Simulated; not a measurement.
**ClH$_{6}$NSi$_{2}$: density, localisation and related maps**

The calculation's input:

```
crystal:
  periodic: [false, false, false]
  atoms:
    - {symbol: Cl, position_ang: [1.416805, -2.219232, -1.067506]}
    - {symbol: N, position_ang: [-1.519590, -0.924917, -0.665253]}
    - {symbol: Si, position_ang: [0.084241, -0.945961, -0.035512]}
    - {symbol: Si, position_ang: [1.010063, 1.195022, -0.236208]}
    - {symbol: H, position_ang: [-2.133448, -1.721750, -0.516062]}
    - {symbol: H, position_ang: [-1.699182, -0.499825, -1.570747]}
    - {symbol: H, position_ang: [0.006834, -1.475411, 1.350913]}
    - {symbol: H, position_ang: [2.441636, 1.181315, 0.179774]}
    - {symbol: H, position_ang: [0.924801, 1.609942, -1.668817]}
    - {symbol: H, position_ang: [0.265483, 2.187109, 0.594922]}
basis:
  gaussian: {orbitals: def2-TZVPD}
hamiltonian: {xc: {name: PBE0}}
output: {forces: true, orbitals: {seedname: orbitals}}
```

Launched as:

```sh
dft run input.yaml --threads 2 --pin off --max-ram 4350MiB --events-out events.jsonl --progress --plain --runs-dir runs
```

Geometry: B3LYP-D3(BJ)/def2-SVP.

Computed with an electronic-structure code, isolated molecule in a Gaussian basis; Kohn-Sham density functional theory, functional PBE0.

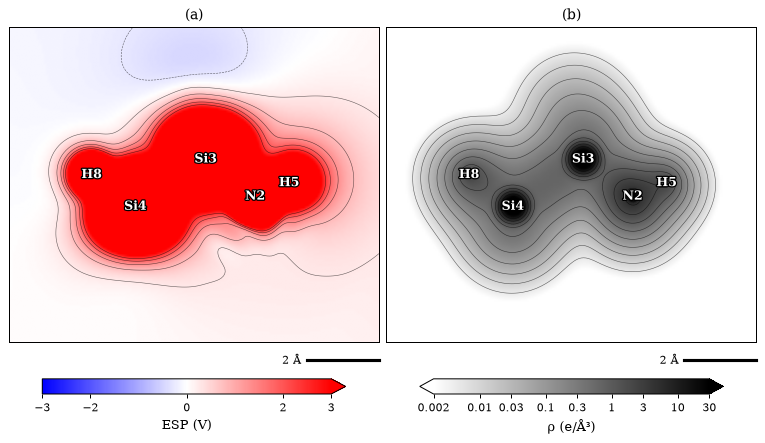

Figure 1. (a) electrostatic potential; (b) electron density on the plane of atoms Si3, Si4 and H8.

Q: What do the fields say about this system?

A:
- The plane passes through N, Si and H nuclei.
- Si–N (1.72 Å): ρ is about 1.1 e/Å³ halfway.
- Si–Si (2.34 Å): ρ is about 0.65 e/Å³ halfway.
- N–H (1.02 Å): the density is about 2.8 e/Å³ at the midpoint.
- Si–H (1.49 Å): the density is about 0.8 e/Å³ at the midpoint.
- In this plane, outside the dense part of the molecule, the potential is most negative (−0.5 V) near Cl1, which lies off the plane.

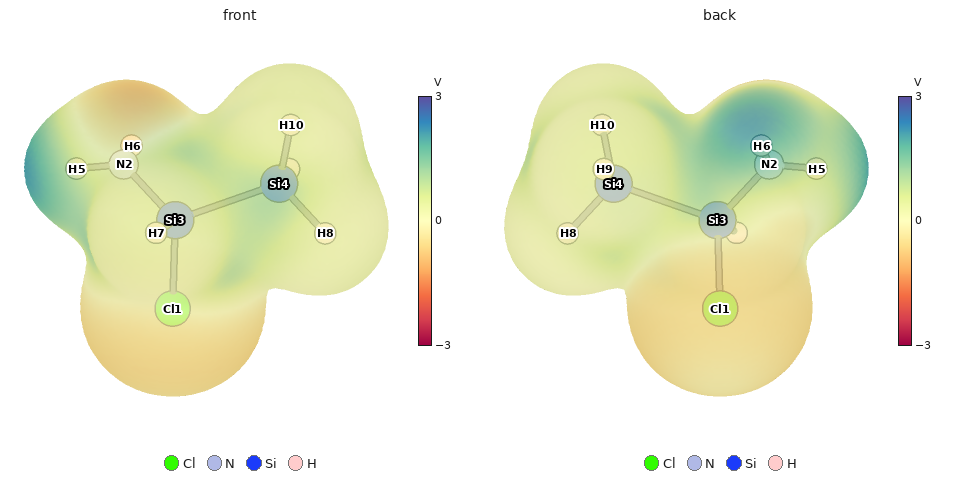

Figure 2. The molecular electrostatic potential painted on the density surface at 0.002 e/bohr³, seen from the front and from behind; red is negative and blue positive.

Q: Which sites attract a positive test charge, and which a negative one?

A: A positive charge is drawn to the negative regions and a negative charge to the positive ones. The most negative region (about −0.8 V) lies over N2, the most positive (about +2.1 V) over H5 and H6.

Q: What dipole moment does the calculation give?

A: Its dipole moment is 1.93 D.

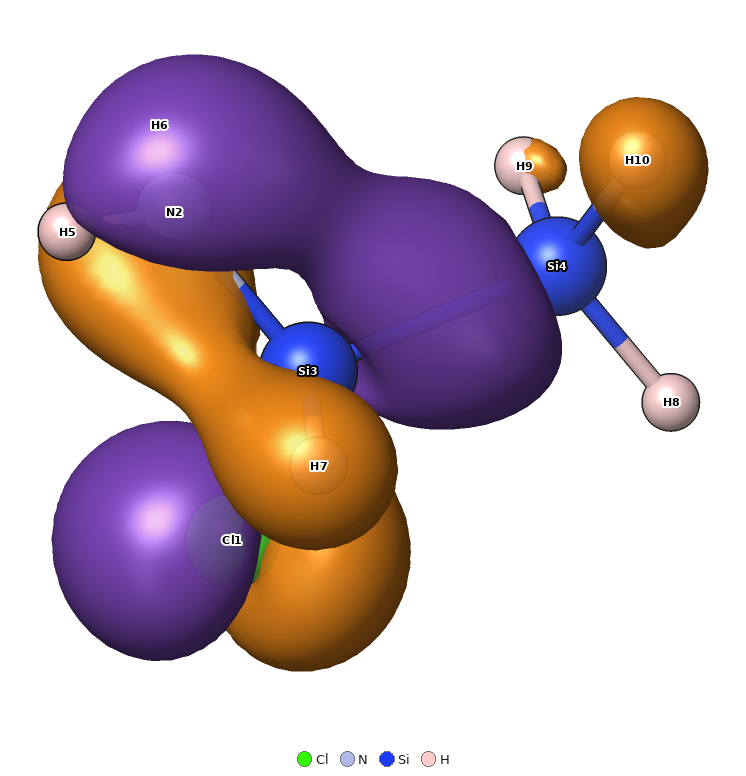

Figure 3. The HOMO−1 at ±0.1 Å⁻³ᐟ² (orange and purple are the two phases), seen at a tilt.

Q: Describe this orbital and give its energy.

A: It lies mainly on Cl1 (about 30 %), N2 (about 30 %), Si3 (about 15 %) and Si4 (about 10 %). Its energy is −8.19 eV.

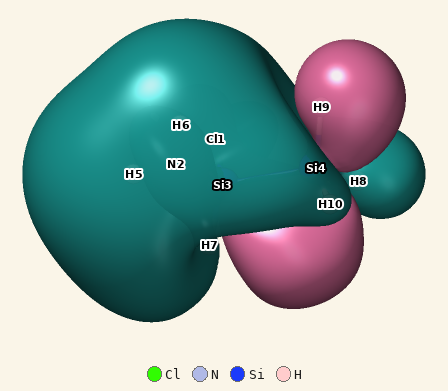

Figure 4. One frontier orbital at ±0.03 Å⁻³ᐟ² (teal and pink are the two phases), seen from one side.

Q: Which orbital is it: HOMO or LUMO?

A: The LUMO, at −0.46 eV. It lies mainly on Si3 (about 30 %), Si4 (about 20 %), H5 (about 10 %), H6 (about 10 %) and N2 (about 10 %).

The run behind this (10 atoms in its input) took 5.7 s of wall time on 2 threads of Intel Xeon Platinum 8375C (Ice Lake). The host was shared with other jobs. The program was a development build.
